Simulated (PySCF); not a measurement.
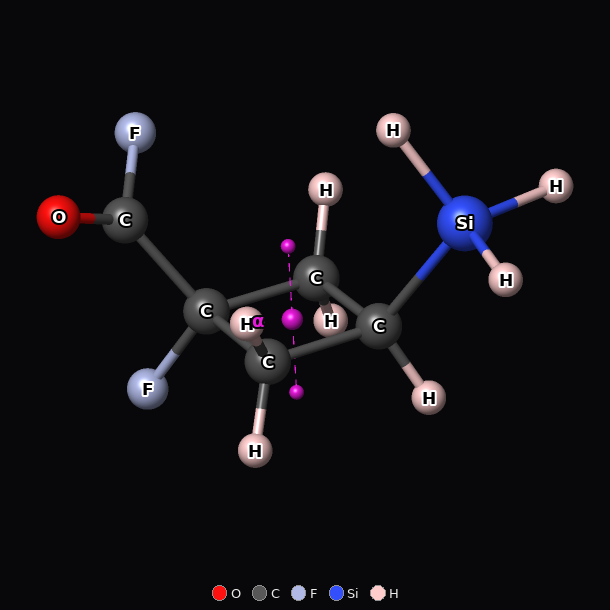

The small points mark where nucleus-independent chemical shifts (NICS) were computed: at the centre of each lettered ring and 1 Å above and below it. Geometry: an image of a reaction path computed with GFN2-xTB, not a minimum. Level of theory: GIAO PBE0/pcSseg-1 NMR shielding, non-relativistic, gas phase (PySCF 2.14.0).

Give NICS(0), NICS(1) and the out-of-plane component NICS(1)zz for each ring (means of the two sides).

```csv
ring,members,NICS(0),NICS(1),NICS(1)zz
α,C4,0.0,−0.5,3.6
```

Values in ppm.

Cost: the PBE0/pcSseg-1 NMR shielding run behind this (17 atoms in its input) took 84 s of wall time on one thread (processor not recorded).
